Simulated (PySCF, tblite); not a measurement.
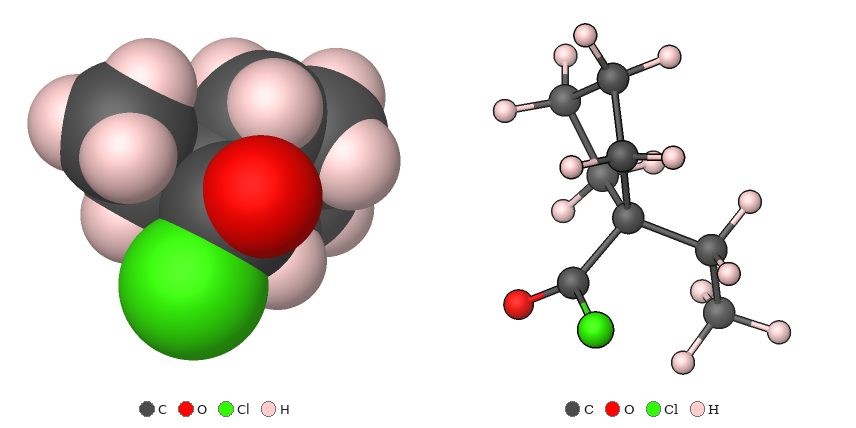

Both panels show the same species.

The computed structure is the end point of a GFN2-xTB optimisation. A GFN2-xTB frequency run at this geometry shows a minimum.

Which formula does it have?

Answer. C₈H₁₃ClO, 23 atoms: 8 carbon, 13 hydrogen, 1 chlorine and 1 oxygen.

Give a SMILES string for it.

Answer. CCC1(C(=O)Cl)CCCC1

The parts below concern this one geometry. Atoms keep their numbers from picture to picture.

Geometry

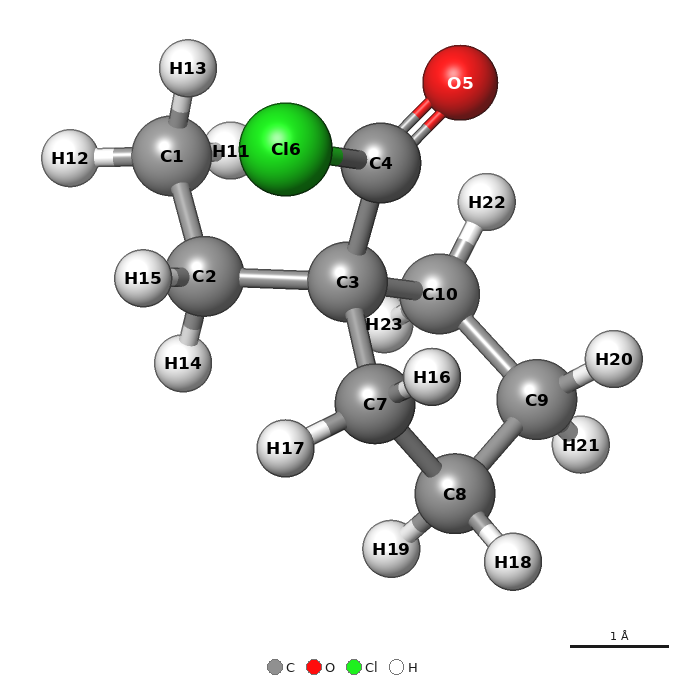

The atoms are numbered. A GFN2-xTB frequency run at this geometry shows a minimum.

List the bonds and their lengths. Leave out bonds to hydrogen.

```csv
bond,length (Å),order
C1–C2,1.524,single
C2–C3,1.539,single
C3–C4,1.502,single
C3–C7,1.554,single
C3–C10,1.545,single
C4–O5,1.184,double
C4–Cl6,1.780,single
C7–C8,1.527,single
C8–C9,1.524,single
C9–C10,1.527,single
```

Ring current

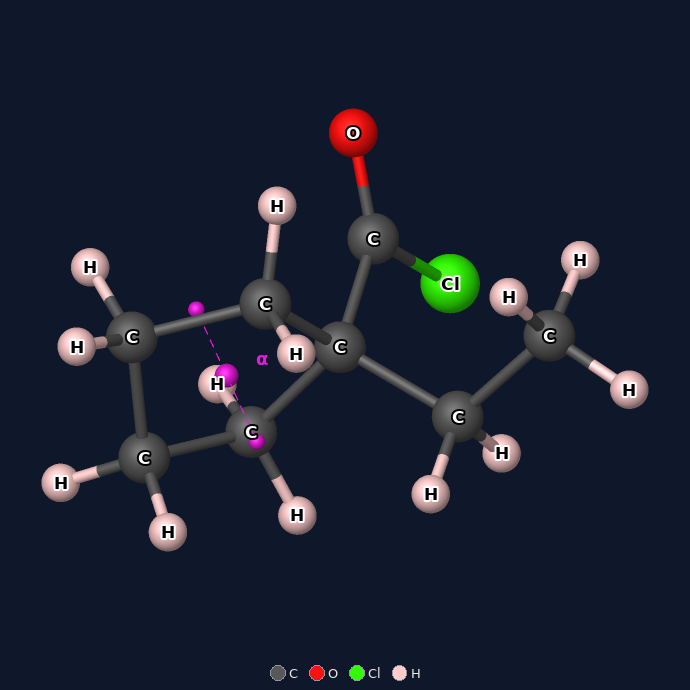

The small points mark where nucleus-independent chemical shifts (NICS) were computed: at the centre of each lettered ring and 1 Å above and below it. A GFN2-xTB frequency run at this geometry shows a minimum. Properties computed with GIAO PBE0/pcSseg-1 NMR shielding, non-relativistic, gas phase (PySCF 2.14.0).

Give NICS(0), NICS(1) and the out-of-plane component NICS(1)zz for each ring (means of the two sides).

```tsv
ring	members	NICS(0)	NICS(1)	NICS(1)zz
α	C5	−5.9	−4.1	−2.5
```

Values in ppm.

What do the values say about the ring currents?

Answer. Ring α: weak, as in a non-aromatic ring. NICS is one index among several.

Electronic properties

A GFN2-xTB frequency run at this geometry shows a minimum. Level of theory: PBE0/pcSseg-1, gas phase (PySCF 2.14.0).

Give the dipole moment at this level.

Answer. 3.17 D.

What is the HOMO energy (Kohn–Sham orbital)?

Answer. −8.26 eV.

What is the HOMO–LUMO gap?

Answer. 7.42 eV.

NMR shielding

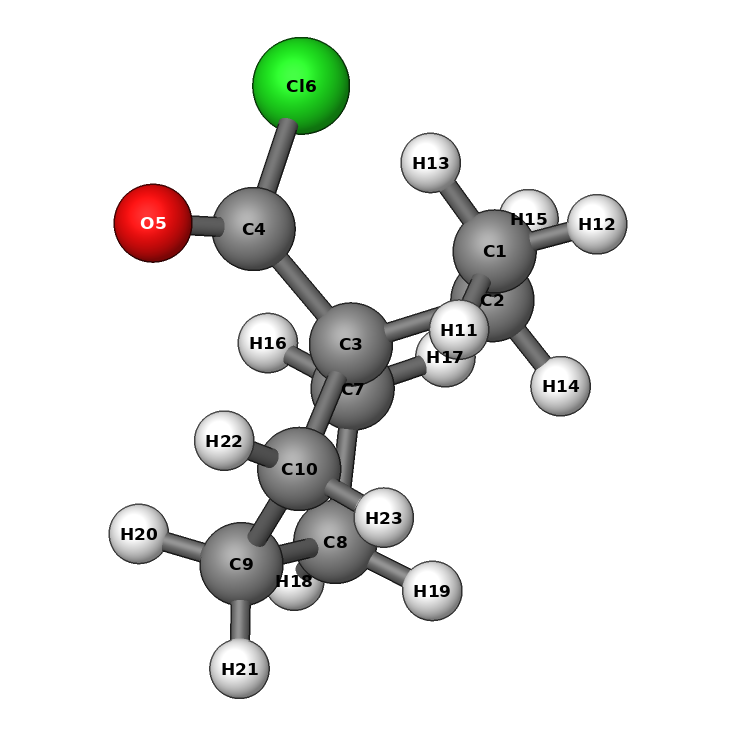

A GFN2-xTB frequency run at this geometry shows a minimum. Level of theory: GIAO PBE0/pcSseg-1 NMR shielding, non-relativistic, gas phase (PySCF 2.14.0). Principal shieldings σ11 ≤ σ22 ≤ σ33, span Ω = σ33 − σ11, skew κ = 3(σiso − σ22)/Ω.

Give the shielding tensors of the Cl atoms.

| atom | σ11 | σ22 | σ33 | σiso | Ω | κ |
| --- | --- | --- | --- | --- | --- | --- |
| Cl6 | 174.9 | 479.6 | 956.2 | 536.9 | 781.3 | 0.22 |

Shieldings and span in ppm.

One of the runs behind this, the PBE0/pcSseg-1 NMR shielding run (23 atoms in its input), took 2.6 min (wall time) on one thread (processor not recorded).
